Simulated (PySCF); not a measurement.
Run report: BH₂F, single-point calculation

- system: BH₂F
- method: RKS PBE-D4/def2-TZVPP, density fitting (PySCF 2.14.0)

The geometry comes from this level: PBE0-D4/def2-TZVP.

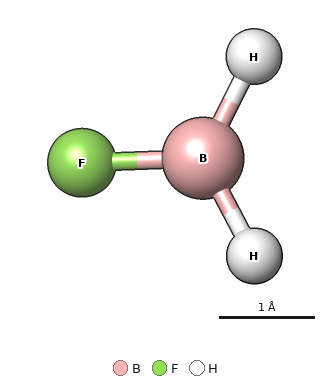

Figure 1. The input geometry (ball-and-stick view, seen at a tilt). Bond lengths as drawn: B–F 1.32 Å and B–H 1.20 Å.

## Results in brief

```csv
quantity,value
outcome,converged
total energy,−3424.0793 eV
dispersion energy,−0.0213 eV
hardware,"4 threads of Arm Neoverse V2, 23 GiB of memory available, shared host"
wall time,1.7 s (CPU time 4.3 s)
peak memory,0.35 GiB
```

## Input file
```python
import json, numpy as np
from pyscf import gto, scf, dft, mp, cc
EV, BOHR = 27.211386245988, 0.529177210903
mol = gto.M(atom="""
B -0.780305 -0.818193 0.394657
F 0.356430 -1.471730 0.274348
H -1.510771 -0.787943 -0.553556
H -1.014685 -0.294110 1.445673
""", basis="def2-tzvpp", charge=0, spin=0, max_memory=8670, verbose=0)
def mean_field(mol, dm=None):
    mf = dft.RKS(mol, xc="pbe").density_fit()
    mf.conv_tol = 1e-9; mf.grids.level = 4
    mf.kernel(dm0=dm)
    if not mf.converged: mf = mf.newton().run(mf.mo_coeff, mf.mo_occ)
    assert mf.converged
    return mf
def d4(mol):
    from pyscf.dispersion.dftd4 import DFTD4Dispersion
    real = gto.M(atom=[(mol.atom_pure_symbol(i), mol.atom_coord(i)) for i in range(4)], unit='B', charge=mol.charge, spin=None, basis='def2-svp', verbose=0)
    r = DFTD4Dispersion(real, xc="pbe", atm=True).get_dispersion(grad=True); return r["energy"], r["gradient"]
def energy_and_gradient(mol, dm=None):
    mf = mean_field(mol, dm); e, g = d4(mol)
    return mf, (mf.e_tot + e) * EV, (mf.nuc_grad_method().kernel()[:4] + g) * EV / BOHR
out = {}
mf = mean_field(mol); e = d4(mol)[0]
out.update(energy=(mf.e_tot + e) * EV, converged=True, dispersion=e * EV)
out['s2'] = mf.spin_square()[0]; out['nelec'] = mol.nelec
print(f"Total energy {out['energy']:.6f} eV, <S^2> {out['s2']:.4f}")
json.dump(out, open("out.json", "w"), default=float)
```

Launch command:
```bash
OMP_NUM_THREADS=4 python run.py
```

## Output
```
Total energy -3424.079309 eV, <S^2> 0.0000
```
